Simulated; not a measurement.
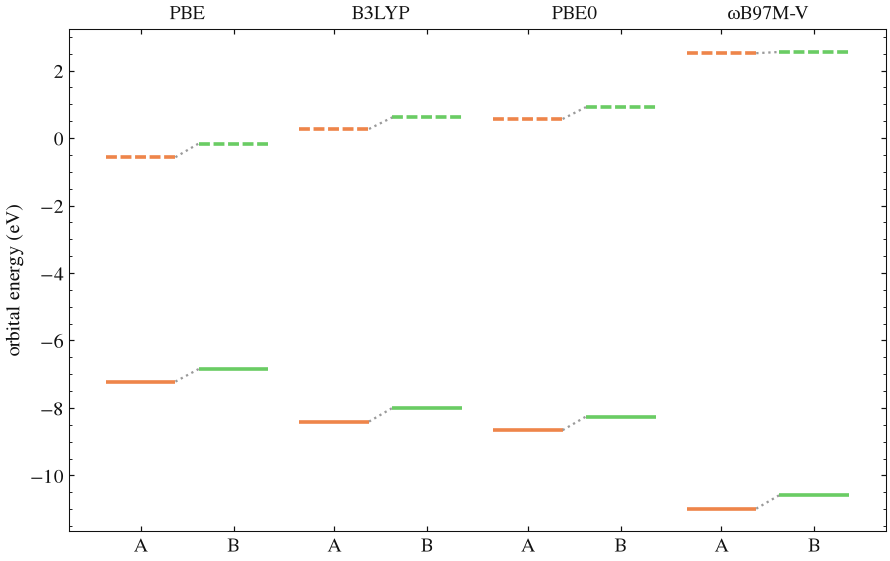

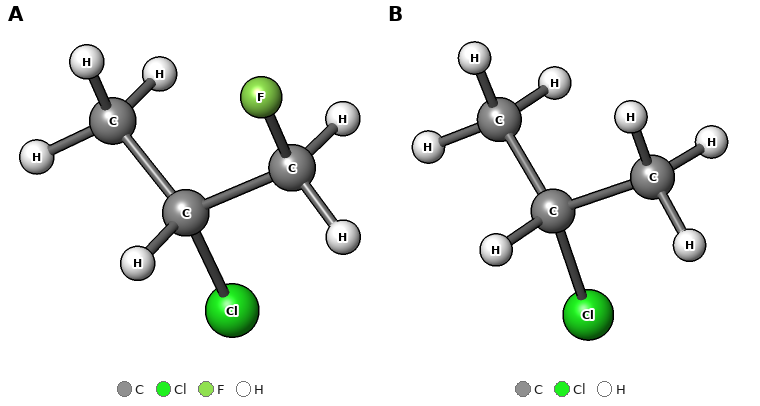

One change: A, C₃H₆ClF (SMILES C[C@@H](Cl)CF), becomes B, C₃H₇Cl (SMILES CC(C)Cl). F on C is replaced by H. HOMO (solid) and LUMO (dashed) computed in def2-TZVPP at PBE0-D4/def2-TZVP geometries, both minima by their frequencies, gas phase. Empty levels above zero depend strongly on the basis.

Q: What does the change do to HOMO and LUMO?

A: PBE: the HOMO rises by 0.37 eV, the LUMO rises by 0.41 eV, and the separation goes from 6.65 to 6.68 eV. B3LYP: the HOMO rises by 0.40 eV, the LUMO rises by 0.34 eV, and the separation goes from 8.67 to 8.61 eV. PBE0: the HOMO rises by 0.40 eV, the LUMO rises by 0.35 eV, and the separation goes from 9.22 to 9.17 eV. ωB97M-V: the HOMO rises by 0.40 eV, the LUMO rises by 0.04 eV, and the separation goes from 13.50 to 13.13 eV.

Q: Do the functionals agree on the effect?

A: They agree on the direction for both levels; the HOMO shift lies between 0.37 and 0.40 eV and the LUMO shift between 0.04 and 0.41 eV, while the separations themselves differ by up to 6.8 eV between functionals.

Caveats: one conformer of each flexible molecule.
